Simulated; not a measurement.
# HfO₂: infrared lines

A single layer of HfO₂ with a hexagonal cell, 1.9 Å from its lowest to its highest nuclei; a = 3.196 Å in the plane. The modes were computed with LDA by linear response (a plane-wave cutoff of 420 eV and 9 × 9 × 1 k-points). Each line is drawn with a width of 6 cm⁻¹, chosen for the plot; the lines are those of transverse modes.

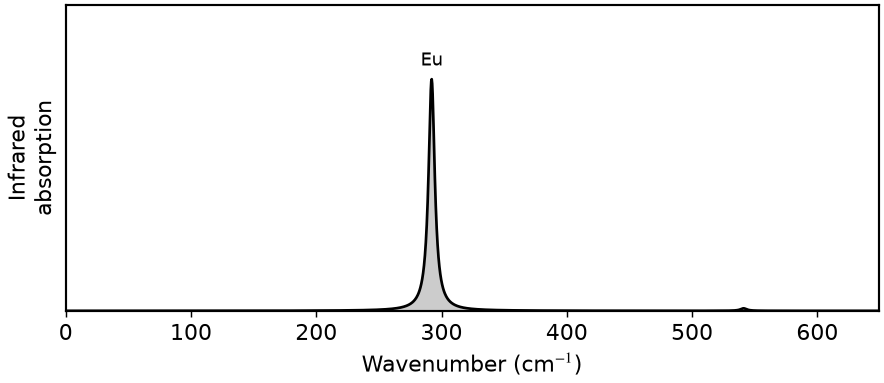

The primitive cell has three atoms, so there are 6 optical modes at the zone centre; they fall on four frequencies. The strongest infrared line is the Eu one at 292.1 cm⁻¹.

| frequency (cm⁻¹) | modes | symmetry | infrared (strongest = 100) |
| --- | --- | --- | --- |
| 292.1 | 2 | Eu | 100 |
| 538.1 | 2 | Eg | 0 |
| 541.1 | 1 | A2u | 1.1 |
| 561.5 | 1 | A1g | 0 |

The run (DFPT phonons, LDA, HfO2, 3 atoms, k-mesh 9×9×1, cutoff 420 eV) took 64 s on 2 threads of Arm Neoverse V2, shared host.
